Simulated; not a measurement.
InSe: geometry relaxation (part 1 of 3)

The run: geometry relaxation of InSe (slab, 8 atoms in the cell). Method and program: DFT PBE+D3(BJ), scalar-relativistic, plane waves, PAW, PAW set soft_1, no spin polarisation.

The input holds or restrains some coordinates. Forces given for the steps count only the free coordinates.

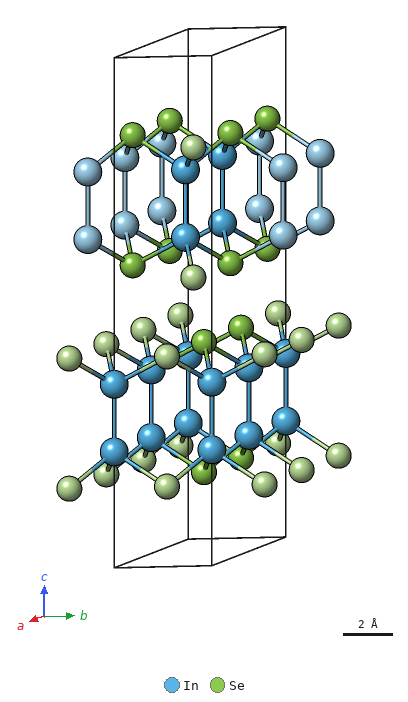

The input geometry (ball-and-stick view of the 2 × 1 repeat of the cell, with the vacuum cut short, seen slightly off an axis; neighbours outside the cell are drawn fainter). An atom can appear more than once, as a periodic image.

### Input file
```yaml
crystal:
  lattice:
    - [4.0270578145, 0.0, 0.0]
    - [-2.0135289073, 3.4875343699, 0.0]
    - [0.0, 0.0, 28.2720950647]
  atoms:
    - { symbol: In, position: [0.0, 0.0, 0.303795923] }
    - { symbol: In, position: [0.0, 0.0, 0.2049568966] }
    - { symbol: Se, position: [0.3333333333, 0.6666666667, 0.3495264719] }
    - { symbol: Se, position: [0.3333333333, 0.6666666667, 0.1591675463] }
    - { symbol: In, position: [0.8333333333, 1.6666666667, 0.61197979] }
    - { symbol: In, position: [0.8333333333, 1.6666666667, 0.5131404701] }
    - { symbol: Se, position: [0.5, 1.0, 0.6577689237] }
    - { symbol: Se, position: [0.5, 1.0, 0.4674102548] }
basis:
  ecutwfc: 420
kpoints:
  mp_grid: { grid: [9, 9, 1] }
hamiltonian:
  xc: pbe
  pseudopotentials: { kind: paw, paw: { folder: soft_1 } }
  dispersion: d3bj
scf:
  occupations: { method: gaussian, width: 0.05 }
output:
  forces: true
  eigenvalues: true
relax:
  adjacent_minimum: "off"
  f_tol: 0.003
  max_steps: 20
  constraints: [{ site: 3 }, { sites: [0, 1, 2, 4, 5, 6, 7], fix: xy }]
efield:
  axis: 3
  dipole_correction: true
  ramp_width: 0.04
```

Run as:
```bash
dft run input.yaml --threads 1 --pin off --max-ram 3072MiB --backend cpu --events-out ev --progress --plain --runs-dir out
```

### Output
```
Engine: dft, aarch64-unknown-linux-gnu
Pseudopotentials: kind: paw
Pseudopotential: In, paw, valence charge 13, recommended cutoff 420 eV (normal), [file]
Pseudopotential: Se, paw, valence charge 16, recommended cutoff 420 eV (normal), [file]
Functional definition: PBE
  parameter kappa = 0.804
  parameter beta = 0.06672455060314922
  exchange = pbe_x(kappa = kappa, mu = beta*pi^2/3)
  correlation = pbe_c(beta = beta)
Crystal: 8 atoms, lattice volume = 397.068 Å³
Basis set: ecut = 420 eV, 7811 PW (Γ), exchange–correlation on 54×54×384 points (8 copies of the dense FFT grid, shifted against one another)
Bands: 70, of which v1, the nominal top of the filled ones, is band 58 counted from 1 (57 counted from 0)
Symmetry: 2 space group operations
k-points: 25 of 81 (time reversal used)
Non-local potential: In, projectors of the file, l = 0: 2, l = 1: 2, l = 2: 2, l = 3: 1
Non-local potential: Se, projectors of the file, l = 0: 2, l = 1: 2, l = 2: 3, l = 3: 1
PAW form: soft (Blöchl's): semilocal exchange-correlation on the pseudo side does not see the compensation charge
PAW one-centre angular grid: In, 590 points (default); XC on 64 Gauss nodes
PAW one-centre angular grid: Se, 590 points (default); XC on 64 Gauss nodes
Initial density: superposition of atomic densities (neutral atoms: chi_scale 0, normalization atom)
Initial wavefunctions: pseudopotential atomic-orbital guess
Functional: x = pbe(κ = 0.804, μ = 0.2195149727645171), c = pbe(β = 0.06672455060314922)
SCF iter   1: F=—  HF=-44275.049668 eV  |F-HF|=—  |Δ(HF+E_count)|=         —  Δρ=2.25e-2  dr2=3.94e0  ethr=3.10e-3  p=-0.000 e·Å  D=-1.54e-6 V/Å  ΔV_dip=0.00 eV  dr2_dipole=2.57e-9  V_vac-E_F(+/−)=5.63/5.63 eV  ⟨swp⟩=7.1  Hψ=7339  notcnv=0  defer=8
efield: sawtooth ramp at fractional position 0.8885 (placed from the atoms, in the widest stretch of the axis that holds none; the zero of the levels goes with the place), width 0.0400; the density the first Hamiltonian is built on has a dipole p = -0.000 e·Å; the dipole correction subtracts the counter field D = -1.54e-6 V/Å, which shifts the + side's vacuum level by +0.00 eV against the − side's; the planar-averaged density in the ramp window peaks in size at 1.2e-5 e/Å³
preconditioner: auto → Resta (q_TF=auto, 2.222 Å⁻¹)  ε∞=2.4  [insulator: Δε(μ)=1.232 eV  Ē_g=13.578 eV  σ=0.050 eV  W_gap=1.00  n_scr=86 (ndim 8)  ℏωp=16.2 eV  f_vac=0.400  D(μ)=0.00/eV (n_scr^D=0)  ε∞_Penn≈2.4  vacuum switching on, ρ_ref=1.3e-2 e/Å³]
SCF iter   2: F=—  HF=-44274.195514 eV  |F-HF|=—  |Δ(HF+E_count)|=   8.54e-1  Δρ=1.11e-2  dr2=6.32e-1  ethr=3.10e-3  p=0.000 e·Å  D=2.76e-6 V/Å  ΔV_dip=-0.00 eV  dr2_dipole=3.76e-9  V_vac-E_F(+/−)=5.66/5.66 eV  ⟨swp⟩=3.2  Hψ=2584  notcnv=0  defer=182
SCF iter   3: F=—  HF=-44274.136365 eV  |F-HF|=—  |Δ(HF+E_count)|=   5.91e-2  Δρ=5.90e-3  dr2=1.41e-1  ethr=5.45e-4  p=-0.000 e·Å  D=-8.38e-6 V/Å  ΔV_dip=0.00 eV  dr2_dipole=1.08e-8  V_vac-E_F(+/−)=5.23/5.23 eV  ⟨swp⟩=3.0  Hψ=2220  notcnv=0  defer=182
SCF iter   4: F=—  HF=-44274.138647 eV  |F-HF|=—  |Δ(HF+E_count)|=   2.28e-3  Δρ=1.37e-3  dr2=3.38e-2  ethr=1.22e-4  p=0.000 e·Å  D=2.87e-5 V/Å  ΔV_dip=-0.00 eV  dr2_dipole=1.05e-7  V_vac-E_F(+/−)=5.21/5.21 eV  ⟨swp⟩=2.0  Hψ=2098  notcnv=0  defer=182
SCF iter   5: F=—  HF=-44274.142318 eV  |F-HF|=—  |Δ(HF+E_count)|=   3.67e-3  Δρ=1.01e-3  dr2=4.96e-2  ethr=2.92e-5  p=-0.000 e·Å  D=-4.09e-5 V/Å  ΔV_dip=0.00 eV  dr2_dipole=2.35e-7  V_vac-E_F(+/−)=5.03/5.02 eV  ⟨swp⟩=2.0  Hψ=2037  notcnv=0  defer=182
SCF iter   6: F=—  HF=-44274.138358 eV  |F-HF|=—  |Δ(HF+E_count)|=   3.96e-3  Δρ=3.75e-4  dr2=3.98e-3  ethr=2.92e-5  p=-0.000 e·Å  D=-4.74e-6 V/Å  ΔV_dip=0.00 eV  dr2_dipole=2.86e-9  V_vac-E_F(+/−)=5.09/5.09 eV  ⟨swp⟩=1.6  Hψ=1879  notcnv=0  defer=182
SCF iter   7: F=—  HF=-44274.138328 eV  |F-HF|=—  |Δ(HF+E_count)|=   2.99e-5  Δρ=1.05e-4  dr2=1.30e-4  ethr=3.43e-6  p=-0.000 e·Å  D=-2.51e-5 V/Å  ΔV_dip=0.00 eV  dr2_dipole=8.39e-8  V_vac-E_F(+/−)=5.10/5.10 eV  ⟨swp⟩=1.9  Hψ=1730  notcnv=0  defer=182
SCF iter   8: F=—  HF=-44274.138466 eV  |F-HF|=—  |Δ(HF+E_count)|=   1.38e-4  Δρ=2.57e-5  dr2=4.63e-6  ethr=1.12e-7  p=0.000 e·Å  D=1.06e-4 V/Å  ΔV_dip=-0.00 eV  dr2_dipole=1.59e-6  V_vac-E_F(+/−)=5.10/5.11 eV  ⟨swp⟩=2.1  Hψ=2074  notcnv=0  defer=182
SCF iter   9: F=—  HF=-44274.138469 eV  |F-HF|=—  |Δ(HF+E_count)|=   3.12e-6  Δρ=1.55e-5  dr2=7.45e-6  ethr=3.99e-9  p=-0.000 e·Å  D=-2.25e-4 V/Å  ΔV_dip=0.01 eV  dr2_dipole=7.05e-6  V_vac-E_F(+/−)=5.11/5.10 eV  ⟨swp⟩=2.0  Hψ=2984  notcnv=0  defer=182
SCF iter  10: F=—  HF=-44274.138468 eV  |F-HF|=—  |Δ(HF+E_count)|=   9.42e-7  Δρ=6.79e-6  dr2=8.64e-7  ethr=3.99e-9  p=0.000 e·Å  D=7.31e-5 V/Å  ΔV_dip=-0.00 eV  dr2_dipole=7.46e-7  V_vac-E_F(+/−)=5.10/5.11 eV  ⟨swp⟩=2.0  Hψ=1808  notcnv=0  defer=182
SCF iter  11: F=-44274.138468 eV  HF=-44274.138468 eV  |F-HF|=2.92e-8  |Δ(HF+E_count)|=   5.45e-8  Δρ=2.54e-6  dr2=4.70e-8  ethr=1.94e-10  p=0.000 e·Å  D=1.24e-5 V/Å  ΔV_dip=-0.00 eV  dr2_dipole=2.55e-8  V_vac-E_F(+/−)=5.11/5.11 eV  ⟨swp⟩=13.0  Hψ=8251  notcnv=0
SCF 1 converged in 11 iterations: F = -44274.138468 eV  dr2 = 4.70e-8
  greatest PAW one-centre occupation: 1.000 electrons in one spin orbital (limit 2), on the Se atom at site 7 (counted from 0), in its partial waves of l = 2
relax step   1: F+E_penalty+E_count = -44274.13846818 eV  Δ(F+E_penalty+E_count) = +0.000e0 eV  max|allowed force component| = 2.388e-2 eV/Å  Δτ_max = 0.0000 Å  (11 SCF iters, dr2 threshold 2.25e-7 eV, accepted)
Initial density: handed on by an earlier stage of this run
Initial wavefunctions: those handed on with the density
iter 1 solved again at ethr=1.64e-5 eV; its pass at ethr=3.10e-3 eV (dr2=1.90e-2 eV) is discarded
SCF iter   1: F=—  HF=-44274.138059 eV  |F-HF|=—  |Δ(HF+E_count)|=         —  Δρ=2.92e-3  dr2=1.90e-2  ethr=1.64e-5  p=0.000 e·Å  D=1.46e-5 V/Å  ΔV_dip=-0.00 eV  dr2_dipole=3.18e-4  V_vac-E_F(+/−)=5.12/5.12 eV  ⟨swp⟩=2.0  Hψ=6348  notcnv=0  defer=180
efield: sawtooth ramp at fractional position 0.8885 (handed on by an earlier solve), width 0.0400; the density the first Hamiltonian is built on has a dipole p = 0.000 e·Å; the dipole correction subtracts the counter field D = 1.46e-5 V/Å, which shifts the + side's vacuum level by -0.00 eV against the − side's; the planar-averaged density in the ramp window peaks in size at 3.1e-6 e/Å³
preconditioner: auto → Resta (q_TF=auto, 2.222 Å⁻¹)  ε∞=2.4  [insulator: Δε(μ)=1.151 eV  Ē_g=13.859 eV  σ=0.050 eV  W_gap=1.00  n_scr=86 (ndim 8)  ℏωp=16.2 eV  f_vac=0.420  D(μ)=0.00/eV (n_scr^D=0)  ε∞_Penn≈2.4  vacuum switching on, ρ_ref=1.4e-2 e/Å³]
SCF iter   2: F=—  HF=-44274.137225 eV  |F-HF|=—  |Δ(HF+E_count)|=   8.34e-4  Δρ=1.49e-3  dr2=6.27e-3  ethr=1.64e-5  p=-0.008 e·Å  D=-3.67e-3 V/Å  ΔV_dip=0.10 eV  dr2_dipole=7.55e-4  V_vac-E_F(+/−)=5.18/5.08 eV  ⟨swp⟩=2.0  Hψ=1747  notcnv=0  defer=180
SCF iter   3: F=—  HF=-44274.138394 eV  |F-HF|=—  |Δ(HF+E_count)|=   1.17e-3  Δρ=8.27e-4  dr2=1.09e-2  ethr=5.41e-6  p=0.012 e·Å  D=5.33e-3 V/Å  ΔV_dip=-0.15 eV  dr2_dipole=4.90e-3  V_vac-E_F(+/−)=5.01/5.16 eV  ⟨swp⟩=2.0  Hψ=2018  notcnv=0  defer=180  recentre
SCF iter   4: F=—  HF=-44274.137116 eV  |F-HF|=—  |Δ(HF+E_count)|=   1.28e-3  Δρ=1.28e-4  dr2=1.77e-4  ethr=5.41e-6  p=-0.003 e·Å  D=-1.27e-3 V/Å  ΔV_dip=0.04 eV  dr2_dipole=7.45e-5  V_vac-E_F(+/−)=5.13/5.09 eV  ⟨swp⟩=2.0  Hψ=1806  notcnv=0  defer=180
SCF iter   5: F=—  HF=-44274.137109 eV  |F-HF|=—  |Δ(HF+E_count)|=   6.69e-6  Δρ=7.42e-5  dr2=9.24e-5  ethr=1.52e-7  p=-0.000 e·Å  D=-1.02e-4 V/Å  ΔV_dip=0.00 eV  dr2_dipole=2.06e-5  V_vac-E_F(+/−)=5.12/5.11 eV  ⟨swp⟩=2.0  Hψ=2053  notcnv=0  defer=180
SCF iter   6: F=—  HF=-44274.137110 eV  |F-HF|=—  |Δ(HF+E_count)|=   1.15e-6  Δρ=4.04e-5  dr2=1.54e-5  ethr=7.96e-8  p=-0.001 e·Å  D=-5.46e-4 V/Å  ΔV_dip=0.02 eV  dr2_dipole=5.32e-7  V_vac-E_F(+/−)=5.12/5.10 eV  ⟨swp⟩=2.0  Hψ=1799  notcnv=0  defer=180
SCF iter   7: F=—  HF=-44274.137212 eV  |F-HF|=—  |Δ(HF+E_count)|=   1.02e-4  Δρ=1.72e-5  dr2=8.67e-7  ethr=1.32e-8  p=-0.001 e·Å  D=-4.53e-4 V/Å  ΔV_dip=0.01 eV  dr2_dipole=9.05e-9  V_vac-E_F(+/−)=5.12/5.10 eV  ⟨swp⟩=2.0  Hψ=2219  notcnv=0  defer=182
SCF iter   8: F=—  HF=-44274.137213 eV  |F-HF|=—  |Δ(HF+E_count)|=   6.25e-7  Δρ=4.97e-6  dr2=9.17e-8  ethr=7.48e-10  p=-0.001 e·Å  D=-4.48e-4 V/Å  ΔV_dip=0.01 eV  dr2_dipole=4.49e-10  V_vac-E_F(+/−)=5.12/5.10 eV  ⟨swp⟩=2.0  Hψ=2363  notcnv=0  defer=182
SCF iter   9: F=-44274.137213 eV  HF=-44274.137213 eV  |F-HF|=9.84e-9  |Δ(HF+E_count)|=   1.12e-7  Δρ=1.53e-6  dr2=1.09e-8  ethr=3.07e-11  p=-0.001 e·Å  D=-4.47e-4 V/Å  ΔV_dip=0.01 eV  dr2_dipole=9.00e-11  V_vac-E_F(+/−)=5.12/5.10 eV  ⟨swp⟩=12.0  Hψ=7976  notcnv=0
SCF 2 converged in 9 iterations: F = -44274.137213 eV  dr2 = 1.09e-8
  greatest PAW one-centre occupation: 1.000 electrons in one spin orbital (limit 2), on the Se atom at site 2 (counted from 0), in its partial waves of l = 2
relax step   2: F+E_penalty+E_count = -44274.13721302 eV  Δ(F+E_penalty+E_count) = +1.255e-3 eV  max|allowed force component| = 6.978e-2 eV/Å  Δτ_max = 0.0969 Å  (9 SCF iters, dr2 threshold 3.57e-8 eV, rejected (line search))
```

Run time: a run of the PBE+D3(BJ) relaxation behind this (8 atoms in its input) took 6.6 min of wall time on one thread of Arm Neoverse V2, with a peak memory of 0.87 GiB. The host was shared with other jobs. The program was a development build.
